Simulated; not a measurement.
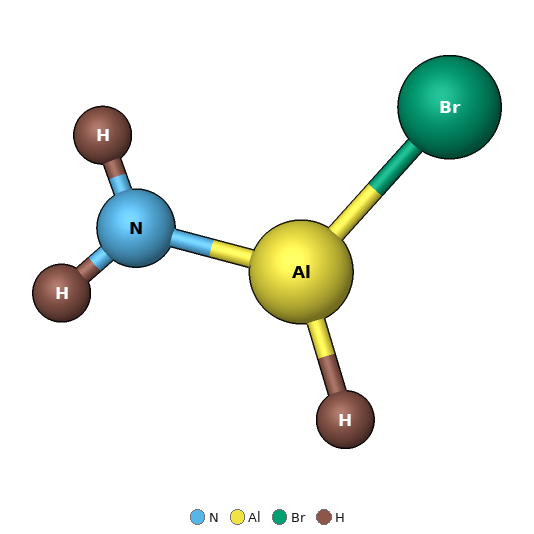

The picture shows a molecular structure as a ball-and-stick model. Every bond is drawn as one stick, whatever its order.

Computed geometry: PBE0-D4/def2-TZVP optimisation.

Which formula does it have?

AlBrH₃N, 6 atoms: 1 aluminium, 1 bromine, 3 hydrogen and 1 nitrogen.

How many sets of symmetry-equivalent atoms are there?

6: 1 N, 1 Al, 1 Br, 1 H, 1 H, 1 H.

Give a SMILES string for it.

[NH2][AlH][Br]

The parts below concern this one geometry. Atoms keep their numbers from picture to picture.

## Charges

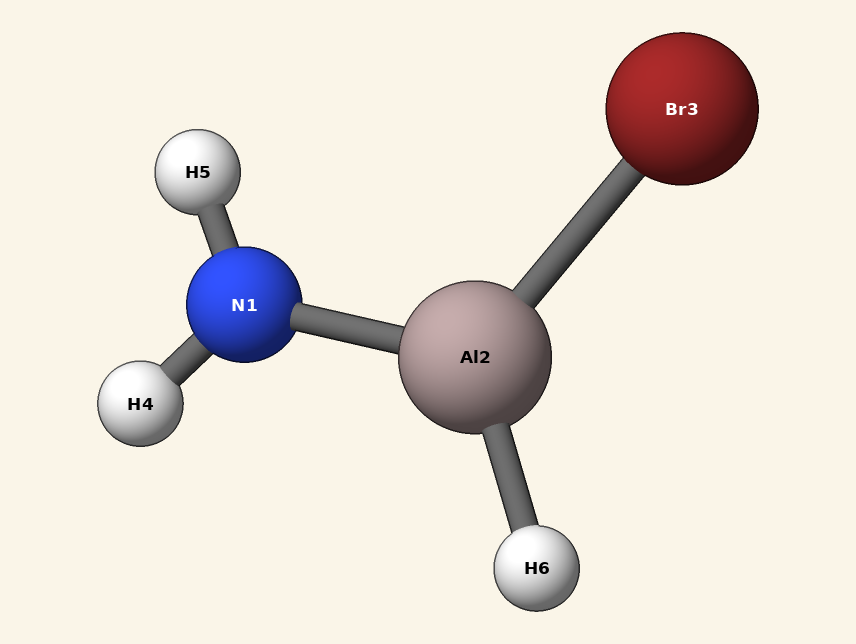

The questions are on Mulliken charges. Method: RKS PBE0-D4/def2-TZVP.

Which atom carries the highest charge (most positive or least negative)?

Al2 (0.51 e).

And the lowest?

N1 (−0.63 e).

Give the Mulliken charges atom by atom.

```csv
atom,value (e)
N1,−0.63
Al2,0.51
Br3,−0.28
H4,0.24
H5,0.25
H6,−0.08
```

## Electronic properties

Level of theory: RKS CAM-B3LYP-D4/def2-TZVPP.

Estimate the HOMO–LUMO gap.

9.56 eV.

Give the HOMO energy (Kohn–Sham orbital) at this level.

−9.23 eV.

## Vibrations

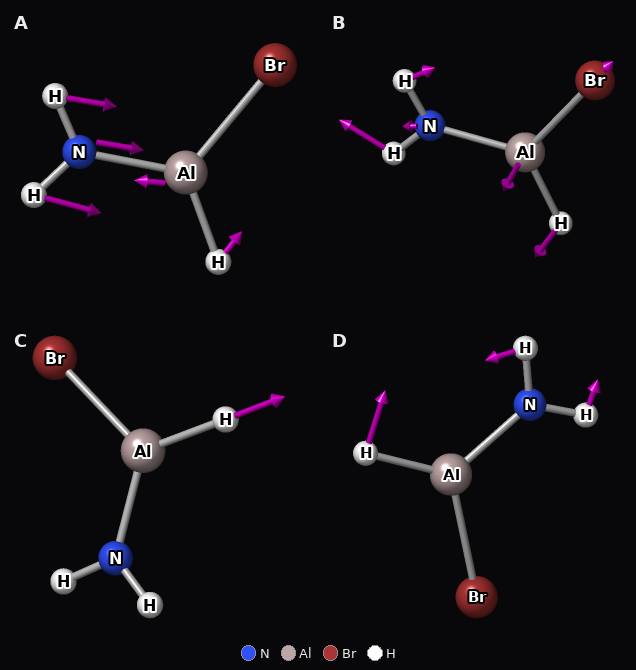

4 normal modes of one molecule or complex, as arrows. Harmonic vibrations computed with RKS PBE0-D4/def2-TZVP at a stationary point of the same level.

Match the panels to the wavenumbers 397 cm⁻¹, 567 cm⁻¹, 844 cm⁻¹, 1982 cm⁻¹.

A: 844 cm⁻¹
B: 397 cm⁻¹, Al–Br stretching
C: 1982 cm⁻¹, Al–H stretching
D: 567 cm⁻¹, angle bending

Mulliken values depend strongly on the basis set and can even reverse the polarity of a bond.

Wall time of the runs with 6 atoms in the input: CAM-B3LYP-D4/def2-TZVPP single point, 3.1 s; PBE0-D4/def2-TZVP relaxation, 21 s; PBE0-D4/def2-TZVP vibrational analysis, 80 s. They ran on 2 threads (processor not recorded). This isn't a like-for-like benchmark. The program was a development build.
